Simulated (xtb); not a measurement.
# Energy and gradient calculation, with input and output: CH5BrOSn

CH5BrOSn, multiplicity 3, SMILES [CH3][SnH]([OH])[Br], computed with GFN2-xTB (xtb 6.7.1).

The geometry is that of the parent species in another charge or spin state. The geometry comes from this level: PBE0-D4/def2-TZVP.

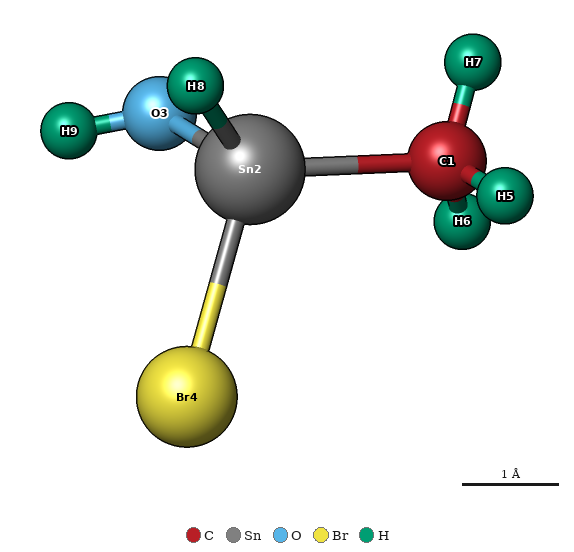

The input geometry (ball-and-stick view, seen at a tilt; atoms are numbered from 1 in the order of the input). Sticks mark near contacts.

## Input (geom.xyz)
```
9

C      0.36580     1.20480    -0.77860
Sn    -0.08070    -0.71230    -0.00540
O      0.34570    -0.59600     1.90230
Br    -2.53140    -1.12370    -0.16350
H      0.10590     1.25000    -1.83520
H     -0.21710     1.93940    -0.22480
H      1.42890     1.40810    -0.65000
H      0.66680    -2.08870    -0.68330
H      0.00470    -1.32800     2.42150
```

Run on 1 thread of Intel Xeon (Sapphire Rapids), 256 GiB of memory available, shared host.

Launched with:
```bash
xtb geom.xyz --grad --chrg 0 --uhf 2 > run.log 2> xtb.err
```

## What the program printed
```
* xtb version 6.7.1
   ID    Z sym.   atoms
    1    6 C      1
    2   50 Sn     2
    3    8 O      3
    4   35 Br     4
    5    1 H      5-9

           -------------------------------------------------
          |                Calculation Setup                |
           -------------------------------------------------

          program call               : xtb geom.xyz --grad --chrg 0 --uhf 2
          coordinate file            : geom.xyz
          omp threads                :                     1

           -------------------------------------------------
          |                 G F N 2 - x T B                 |
           -------------------------------------------------

      * Hamiltonian:
        H0-scaling (s, p, d)           1.850000    2.230000    2.230000
        zeta-weighting                 0.500000
      * Dispersion:
        s8                             2.700000
        a1                             0.520000
        a2                             5.000000
        s9                             5.000000
      * Repulsion:
        kExp                           1.500000    1.000000
        rExp                           1.000000
      * Coulomb:
        alpha                          2.000000
        third order                    shell-resolved
        anisotropic                    true
        a3                             3.000000
        a5                             4.000000
        cn-shift                       1.200000
        cn-exp                         4.000000
        max-rad                        5.000000

          ...................................................
          :                      SETUP                      :
          :.................................................:
          :  # basis functions                  33          :
          :  # atomic orbitals                  31          :
          :  # shells                           15          :
          :  # electrons                        26          :
          :  max. iterations                   250          :
          :  Hamiltonian                  GFN2-xTB          :
          :  restarted?                      false          :
          :  GBSA solvation                  false          :
          :  PC potential                    false          :
          :  electronic temp.          300.0000000     K    :
          :  accuracy                    1.0000000          :
          :  -> integral cutoff          0.2500000E+02      :
          :  -> integral neglect         0.1000000E-07      :
          :  -> SCF convergence          0.1000000E-05 Eh   :
          :  -> wf. convergence          0.1000000E-03 e    :
          :  Broyden damping             0.4000000          :
          :  net charge                          0          :
          :  unpaired electrons                  2          :
          ...................................................

 iter      E             dE          RMSdq      gap      omega  full diag
   1    -13.3993447 -0.133993E+02  0.131E+01    1.17       0.0  T
   2    -12.7081423  0.691202E+00  0.217E+01    3.65       1.0  T
   3    -14.4882095 -0.178007E+01  0.113E+01    4.92       1.0  T
   4    -14.7354115 -0.247202E+00  0.881E+00    4.86       1.0  T
   5    -14.7283945  0.701693E-02  0.629E+00    4.72       1.0  T
   6    -14.8589898 -0.130595E+00  0.429E+00    4.01       1.0  T
   7    -14.8564371  0.255278E-02  0.372E+00    3.76       1.0  T
   8    -14.8823030 -0.258659E-01  0.207E+00    3.70       1.0  T
   9    -14.8872584 -0.495540E-02  0.133E+00    3.90       1.0  T
  10    -14.8863670  0.891384E-03  0.918E-01    3.87       1.0  T
  11    -14.8764572  0.990973E-02  0.212E+00    3.98       1.0  T
  12    -14.8830494 -0.659215E-02  0.171E+00    3.95       1.0  T
  13    -14.8885121 -0.546274E-02  0.515E-01    3.99       1.0  T
  14    -14.8863059  0.220621E-02  0.921E-01    4.04       1.0  T
  15    -14.8885726 -0.226667E-02  0.540E-01    4.00       1.0  T
  16    -14.8874576  0.111498E-02  0.818E-01    3.99       1.0  T
  17    -14.8879998 -0.542179E-03  0.685E-01    3.98       1.0  T
  18    -14.8888530 -0.853225E-03  0.178E-01    3.98       1.0  T
  19    -14.8888526  0.423935E-06  0.172E-01    3.97       1.0  T
  20    -14.8888590 -0.637110E-05  0.156E-01    3.97       1.0  T
  21    -14.8889218 -0.628430E-04  0.477E-02    3.97       1.0  T
  22    -14.8889277 -0.584420E-05  0.181E-02    3.97       1.8  T
  23    -14.8889288 -0.108991E-05  0.698E-03    3.98       4.8  T
  24    -14.8889288 -0.296187E-07  0.469E-03    3.98       7.1  T
  25    -14.8889288 -0.352649E-07  0.840E-04    3.98      39.7  T
  26    -14.8889288 -0.687793E-09  0.276E-04    3.98     120.8  T

   *** convergence criteria satisfied after 26 iterations ***

         #    Occupation            Energy/Eh            Energy/eV
      -------------------------------------------------------------
         1        2.0000           -0.8611152             -23.4321
       ...           ...                  ...                  ...
         8        2.0000           -0.4729530             -12.8697
         9        2.0000           -0.4700989             -12.7920
        10        2.0000           -0.4557198             -12.4008
        11        2.0000           -0.4497879             -12.2394
        12        1.8482           -0.4411548             -12.0044
        13        1.1518           -0.4378853             -11.9155
        14        1.0000           -0.2765751              -7.5260 (HOMO)
        15                         -0.1304723              -3.5503 (LUMO)
        16                         -0.1223639              -3.3297
        17                         -0.0925636              -2.5188
        18                         -0.0421470              -1.1469
        19                         -0.0143564              -0.3907
       ...                                ...                  ...
        31                          0.9968802              27.1265
      -------------------------------------------------------------
                  HL-Gap            0.1461028 Eh            3.9757 eV
             Fermi-level           -0.3215218 Eh           -8.7491 eV

 transition dipole moment (au) for excitation:          13          14
     X       Y       Z
   0.0677  -1.3533   0.1303  total (au/Debye):    1.361   3.460
 dE (eV)             :    4.389
 oscillator strength :  0.28180E+00

 SCC (total)                   0 d,  0 h,  0 min,  0.010 sec
 SCC setup                      ...        0 min,  0.000 sec (  0.951%)
 Dispersion                     ...        0 min,  0.000 sec (  0.454%)
 classical contributions        ...        0 min,  0.000 sec (  0.198%)
 integral evaluation            ...        0 min,  0.001 sec (  9.971%)
 iterations                     ...        0 min,  0.006 sec ( 57.272%)
 molecular gradient             ...        0 min,  0.002 sec ( 18.270%)
 printout                       ...        0 min,  0.001 sec ( 12.739%)

         :::::::::::::::::::::::::::::::::::::::::::::::::::::
         ::                     SUMMARY                     ::
         :::::::::::::::::::::::::::::::::::::::::::::::::::::
         :: total energy             -14.808285589656 Eh    ::
         :: gradient norm              0.126947554036 Eh/a0 ::
         :: HOMO-LUMO gap              3.975659749939 eV    ::
         ::.................................................::
         :: SCC energy               -14.888919484176 Eh    ::
         :: -> isotropic ES            0.025627831108 Eh    ::
         :: -> anisotropic ES         -0.001269363511 Eh    ::
         :: -> anisotropic XC         -0.009164407555 Eh    ::
         :: -> dispersion             -0.005534279888 Eh    ::
         :: repulsion energy           0.080633894520 Eh    ::
         :: add. restraining           0.000000000000 Eh    ::
         :: total charge               0.000000000000 e     ::
         :::::::::::::::::::::::::::::::::::::::::::::::::::::

           -------------------------------------------------
          |                Property Printout                |
           -------------------------------------------------

    * Orbital Energies and Occupations

         #    Occupation            Energy/Eh            Energy/eV
      -------------------------------------------------------------
         1        2.0000           -0.8611152             -23.4321
         2        2.0000           -0.8210894             -22.3430
         3        2.0000           -0.6656147             -18.1123
         4        2.0000           -0.6078357             -16.5401
         5        2.0000           -0.5476862             -14.9033
         6        2.0000           -0.5054331             -13.7535
         7        2.0000           -0.5049037             -13.7391
         8        2.0000           -0.4729530             -12.8697
         9        2.0000           -0.4700989             -12.7920
        10        2.0000           -0.4557198             -12.4008
        11        2.0000           -0.4497879             -12.2394
        12        1.8482           -0.4411548             -12.0044
        13        1.1518           -0.4378853             -11.9155
        14        1.0000           -0.2765751              -7.5260 (HOMO)
        15                         -0.1304723              -3.5503 (LUMO)
        16                         -0.1223639              -3.3297
        17                         -0.0925636              -2.5188
        18                         -0.0421470              -1.1469
        19                         -0.0143564              -0.3907
        20                          0.0162864               0.4432
        21                          0.0229213               0.6237
        22                          0.0519584               1.4139
        23                          0.0789195               2.1475
        24                          0.0836822               2.2771
        25                          0.1243287               3.3832
       ...                                ...                  ...
        31                          0.9968802              27.1265
      -------------------------------------------------------------
                  HL-Gap            0.1461028 Eh            3.9757 eV
             Fermi-level           -0.3215218 Eh           -8.7491 eV

     #   Z          covCN         q      C6AA      α(0)
     1   6 C        3.659    -0.153    23.785     6.999
     2  50 Sn       3.442     0.385   319.528    32.868
     3   8 O        1.577    -0.529    23.573     6.552
     4  35 Br       0.833    -0.141   188.670    22.146
     5   1 H        0.926     0.053     2.277     2.360
     6   1 H        0.927     0.072     2.068     2.249
     7   1 H        0.926     0.058     2.226     2.333
     8   1 H        0.925    -0.042     3.894     3.086
     9   1 H        0.827     0.297     0.727     1.337

 Mol. C6AA /au·bohr⁶  :       2339.611654
 Mol. C8AA /au·bohr⁸  :     145314.301167
 Mol. α(0) /au        :         79.929882

Wiberg/Mayer (AO) data.
largest (>0.10) Wiberg bond orders for each atom

 ---------------------------------------------------------------------------
     #   Z sym  total        # sym  WBO       # sym  WBO       # sym  WBO
 ---------------------------------------------------------------------------
     1   6 C    3.674 --     7 H    0.970     5 H    0.969     6 H    0.960
                             2 Sn   0.525     4 Br   0.176
     2  50 Sn   2.849 --     3 O    0.936     4 Br   0.757     8 H    0.549
                             1 C    0.525
     3   8 O    2.076 --     2 Sn   0.936     9 H    0.892
     4  35 Br   1.208 --     2 Sn   0.757     1 C    0.176     8 H    0.161
     5   1 H    0.996 --     1 C    0.969
     6   1 H    0.993 --     1 C    0.960
     7   1 H    0.995 --     1 C    0.970
     8   1 H    0.800 --     2 Sn   0.549     4 Br   0.161
     9   1 H    0.911 --     3 O    0.892
 ---------------------------------------------------------------------------

Topologies differ in total number of bonds
Writing topology from bond orders to xtbtopo.mol

molecular dipole:
                 x           y           z       tot (Debye)
 q only:        0.251      -0.011      -0.510
   full:        1.316       0.427      -0.492       3.732
molecular quadrupole (traceless):
                xx          xy          yy          xz          yz          zz
 q only:       -3.743      -1.006       3.202      -2.145      -2.690       0.541
  q+dip:      -13.210      -5.885       7.145      -3.931      -3.903       6.065
   full:      -12.860      -5.051       7.307      -4.091      -5.066       5.553

           -------------------------------------------------
          | TOTAL ENERGY              -14.808285589656 Eh   |
          | GRADIENT NORM               0.126947554036 Eh/α |
          | HOMO-LUMO GAP               3.975659749939 eV   |
           -------------------------------------------------

------------------------------------------------------------------------
------------------------------------------------------------------------
 total:
 *  cpu-time:     0 d,  0 h,  0 min,  0.019 sec
 * ratio c/w:     1.000 speedup
 SCF:
 *  cpu-time:     0 d,  0 h,  0 min,  0.010 sec
 * ratio c/w:     1.000 speedup
```

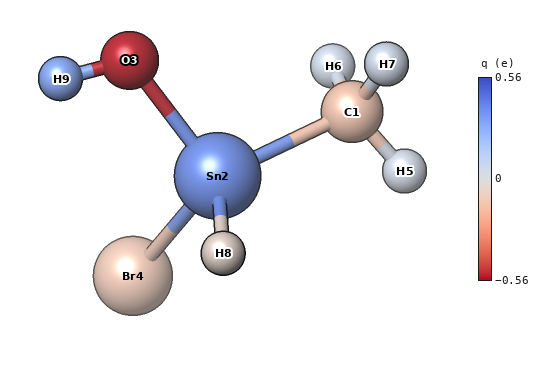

Mulliken charges, as the colour of each atom (ball-and-stick view, seen at a tilt; atoms are numbered from 1 in the order of the input). By element: C −0.15, Sn +0.38, O −0.53, Br −0.14 and H −0.04 to +0.30 e.

## Summary

| quantity | value |
| --- | --- |
| outcome | converged |
| electrons treated | 26 |
| total energy | −14.808286 hartree |
| dispersion energy | −0.005534 hartree |
| basis functions | 33 |
| largest force | 4.271 eV/Å |
| dipole moment | 3.73 D |
| peak memory | 0.07 GiB |
